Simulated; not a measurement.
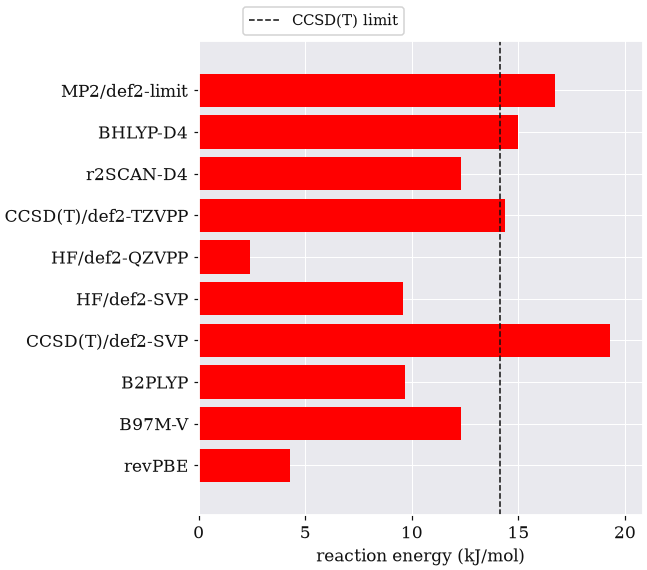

Electronic reaction energy of CH₇OSbSi ([OH][SbH][CH2][SiH3]) + CH₄ (C) → CH₅OSb ([CH3][SbH][OH]) + CH₆Si (C[SiH3]) (SMILES in brackets) at several levels (functionals in def2-TZVPP unless a basis is named), isolated molecules at PBE0-D4 triple-zeta geometries, minima by their frequencies, no zero-point or thermal terms. The line is frozen-core CCSD(T) at the basis limit (MP2 extrapolated from triple and quadruple zeta, plus CCSD(T) less MP2 in a smaller set). B2PLYP holds a correlation term that converges slowly with the basis, so part of the distance to the limit is basis error. No dispersion term is added to B2PLYP and revPBE. The distance of CCSD(T)/def2-TZVPP, HF/def2-SVP and CCSD(T)/def2-SVP to the limit includes basis error. Core potentials past Kr.

**Which level comes closest to the line (CCSD(T) limit), and which misses most?**

Closest CCSD(T)/def2-TZVPP (14.4 kJ/mol), against 14.1 kJ/mol; farthest HF/def2-QZVPP (2.4 kJ/mol).

**Give the values.**

| level | kJ/mol | less CCSD(T) limit |
| --- | --- | --- |
| MP2/def2-limit | 16.7 | 2.6 |
| BHLYP-D4 | 15.0 | 0.8 |
| r2SCAN-D4 | 12.3 | −1.8 |
| CCSD(T)/def2-TZVPP | 14.4 | 0.2 |
| HF/def2-QZVPP | 2.4 | −11.7 |
| HF/def2-SVP | 9.6 | −4.5 |
| CCSD(T)/def2-SVP | 19.3 | 5.1 |
| B2PLYP | 9.7 | −4.5 |
| B97M-V | 12.3 | −1.8 |
| revPBE | 4.3 | −9.9 |
| CCSD(T) limit | 14.1 | 0.0 |

Known limits of this run: outer-core shells are correlated without core-valence functions, which makes the correlated values less sure; spin-orbit coupling is left out, and with Sb it can shift these values; one conformer of each flexible molecule.
